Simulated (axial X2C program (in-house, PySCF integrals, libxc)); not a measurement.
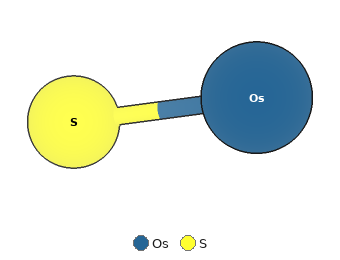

Fig. 1: The molecule at the reference distance of 2.053 Å.

# Relativistic diatomic calculation, with input and output: OsS⁺

System: OsS⁺, single determinant with Ω = 5/2.
Method: BLYP, two-component X2C with atomic mean-field Coulomb and Gaunt terms, Os dyall-cv3z, S dyall-av3z (cores contracted) (axial X2C program (in-house, PySCF integrals, libxc)).

### The input
```
{"zs": [76, 16], "q": 1, "bas": ["dyall-cv3z", "dyall-av3z"], "levels": ["PBE0", "HF", "BLYP"], "cc": true, "r0": 2.1, "thr": -2.0, "nmax": 90, "npts": 10, "nst": 2, "ntry": 6}
```

The line is the task of a batch: nuclear charges, charge, bases, the levels to run, a first guess of the distance and further settings. This report covers BLYP with spin-orbit coupling. The log is that of the reference distance 2.053 Å.

Hardware: 1 thread of Arm Neoverse V1, 24 GiB of memory available, shared host.

The run was one of a batch that the task file lists, launched with:
```bash
python <driver script> task.json out
```

### Log
```
two-component X2C + atomic mean field  BLYP
basis functions 240  fitting functions 1198  grid points 5078
iter        total energy     max residual
   1     -17655.678920784     3.26e-01
   2     -17655.688511476     1.56e-02
   3     -17655.690403909     5.86e-02
   4     -17655.692170948     6.34e-02
   5     -17655.693948764     4.22e-03
   6     -17655.695109445     1.87e-02
   7     -17655.695518808     4.45e-03
   8     -17655.695575708     1.40e-03
   9     -17655.695637222     2.95e-03
  10     -17655.695697771     2.93e-03
  11     -17655.695705447     6.50e-04
  12     -17655.695706129     2.59e-04
  13     -17655.695706334     9.70e-05
  14     -17655.695706346     1.34e-05
  15     -17655.695706348     5.20e-06
converged
one-electron -24798.95843530  Coulomb 7216.62375675  exact exchange 0.00000000  xc functional -371.33542186  nuclear repulsion 313.43374987  atomic mean-field constant -15.45935581
```

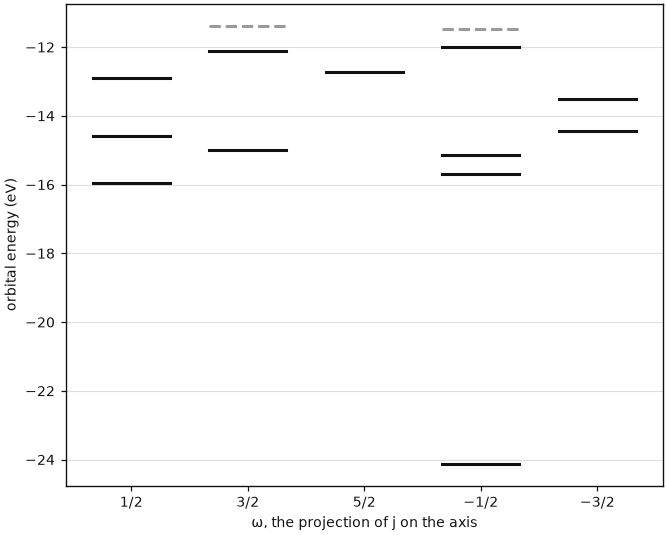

Fig. 2: Orbital energies near the frontier at 2.05 Å, filled (solid) and empty (dashed). The highest filled spinor (−1/2; 39 % S p, 38 % Os d) lies at −11.98 eV, the lowest empty one (−1/2; 42 % Os d, 28 % Os s) at −11.49 eV.

### Outcome

```
   quantity                                        value
    outcome  not converged in a step after the SCF shown
  wall time                                        7.3 s
peak memory                                      0.9 GiB
```

### Diagnosis

The SCF whose log is shown converged, but a later step did not. The run therefore gave no full result.
